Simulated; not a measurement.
CH₈AlAs: several calculations on one system

### Relaxation

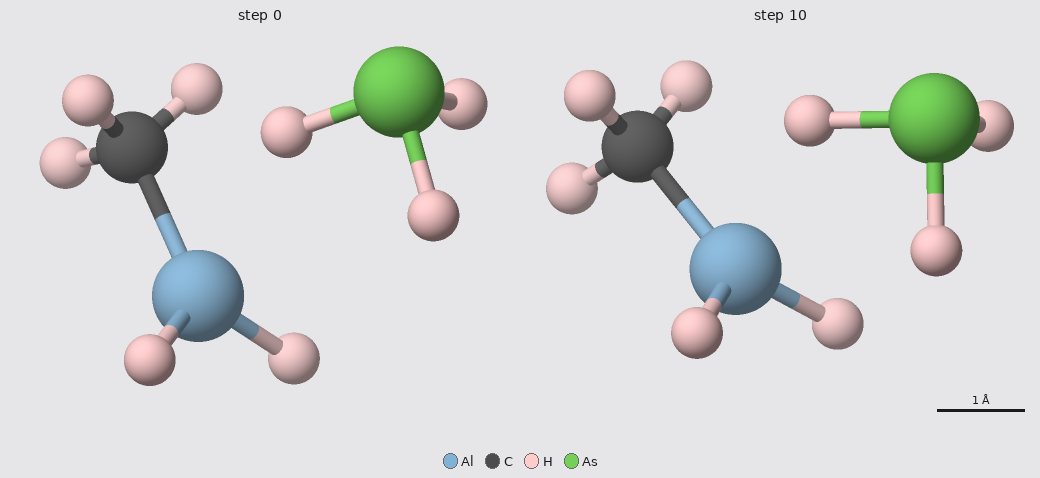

The structure of CH8AlAs before (left) and after (right) a relaxation, at one scale.

The picture is a ball-and-stick view, seen at a tilt.

The run was meant to prepare an end point of a later path (reaction) calculation, from a guessed geometry; whether the relaxed structure still is that end point isn't judged here.

Computed with an electronic-structure code, RKS PBE-D4/def2-SVP.

Input
```yaml
crystal:
  periodic: [false, false, false]
  atoms:
    - { symbol: Al, position_ang: [-0.869481, -1.006539, -0.43251] }
    - { symbol: C, position_ang: [0.909871, -1.282139, 0.369002] }
    - { symbol: H, position_ang: [-1.065506, -1.092246, -2.02357] }
    - { symbol: H, position_ang: [-2.155022, -0.807871, 0.507206] }
    - { symbol: H, position_ang: [0.437747, 0.966322, -0.25696] }
    - { symbol: As, position_ang: [0.31574, 2.480771, -0.164419] }
    - { symbol: H, position_ang: [1.742071, -1.102951, -0.34372] }
    - { symbol: H, position_ang: [1.079406, -0.660143, 1.273573] }
    - { symbol: H, position_ang: [1.005396, -2.342973, 0.705498] }
    - { symbol: H, position_ang: [-0.340368, 2.361907, 1.224308] }
    - { symbol: H, position_ang: [-1.059854, 2.485963, -0.858509] }
basis:
  gaussian: { orbitals: def2-SVP }
hamiltonian:
  xc: pbe
  dispersion: d4
relax:
  f_tol: 0.03
  max_steps: 50
```

Run as
```bash
dft run input.yaml --threads 2 --pin off --max-ram 3072MiB --backend cpu --events-out ev --progress --plain --runs-dir out
```

Describe what moved and what it gained.

Over 10 geometry steps the energy falls by 0.128 eV. Largest force component: 0.48 eV/Å at the start, 0.017 eV/Å at the end. H4 moves most after the best rigid fit: 0.50 Å. Largest moves by element: H 0.50 Å, Al 0.38 Å, As 0.38 Å, C 0.20 Å. Near-neighbour distances that change, for instance: Al1–As6 3.693 → 3.330 Å, Al1–H5 2.373 → 2.198 Å, H5–As6 1.522 → 1.559 Å, Al1–C2 1.971 → 1.978 Å. The run took 16 s on 2 threads of Intel(R) Xeon(R) Platinum 8488C (Sapphire Rapids), on a shared host, peak memory 0.17 GiB.

Limits of the set-up: the start holds two separate molecules, 2.3 Å apart at their closest, whose relative position is a soft coordinate.

### Relaxation

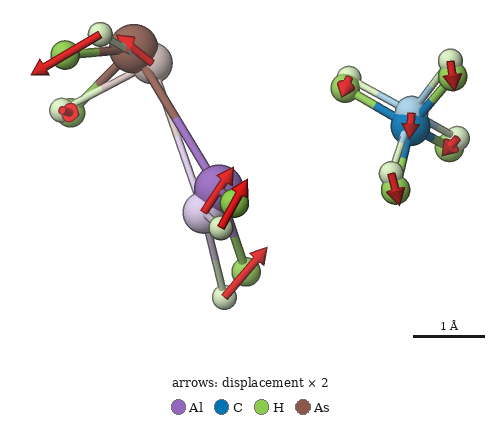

A relaxation of CH8AlAs. The starting structure is drawn faded, the final one solid; red arrows show the displacements, 2 times their true length. The two geometries are superimposed by the best rigid fit.

Style: ball-and-stick. Shown at a tilt.

The run was meant to prepare an end point of a later path (reaction) calculation, from a guessed geometry; whether the relaxed structure still is that end point isn't judged here.

Level of theory: RKS PBE-D4/def2-SVP. (no spin polarisation; force threshold 0.03 eV/Å; at most 50 steps)

Atoms of which element are displaced furthest, and by how much?

Hydrogen: up to 0.58 Å, against 0.39 Å for aluminium.

What did the optimiser do to the structure, and how much energy did it gain?

The energy falls by 0.078 eV in 15 geometry steps. Largest force component: 0.59 eV/Å at the start, 0.029 eV/Å at the end. The forces were under the threshold at step 11 (counted from 0), but the run went on from there. An H atom moves most after the best rigid fit: 0.58 Å. Largest moves by element: H 0.58 Å, Al 0.39 Å, As 0.35 Å, C 0.19 Å. Some distances before and after: Al–C 3.267 → 2.863 Å, Al–As 2.412 → 2.464 Å, C–H 1.092 → 1.114 Å, As–H 1.547 → 1.542 Å. Bond angles that change, for instance: Al–As–H 93.3° → 90.1°, H–Al–As 122.1° → 119.4°, H–C–H 110.8° → 113.0°.

Limits of the set-up: the start holds two separate molecules, 2.7 Å apart at their closest, whose relative position is a soft coordinate.

### Path

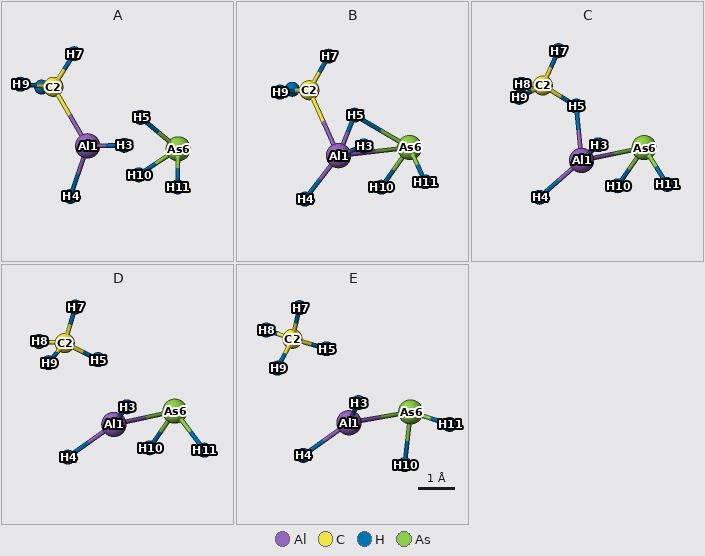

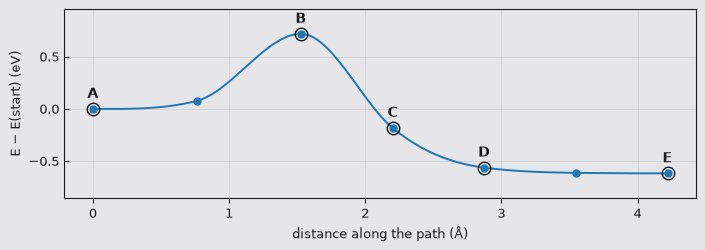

A nudged-elastic-band calculation for CH8AlAs. Images are numbered from 0 (start) to 6 (end). Frames A to E are images 0, 2, 3, 4, 6. Style: ball-and-stick. Shown from a free direction.

These are results of an electronic-structure code, RKS PBE-D4/def2-SVP, not measurements. Settings: 5 movable images; climbing image; force threshold 0.03 eV/Å; iteration limit 60; starting path through a guess of the saddle point.

**Describe the mechanism and the energy profile.**

The energy climbs by 0.72 eV to image 2 and then falls by 1.34 eV, so the end point sits at −0.62 eV. Breaking: Al1–C2 (1.98 → 2.13 at the top → 2.86 Å), H5–As6 (1.56 → 1.90 at the top → 3.05 Å). Forming: Al1–As6 (3.33 → 2.75 at the top → 2.46 Å), C2–H5 (2.73 → 1.53 at the top → 1.11 Å). The band converged in 23 iterations. The largest component of the band force went from 2.9 to 0.026 eV/Å. The climbing image converged on the top of the path. Its vibrational analysis gives one imaginary mode (1038i cm⁻¹), as a transition state must have.
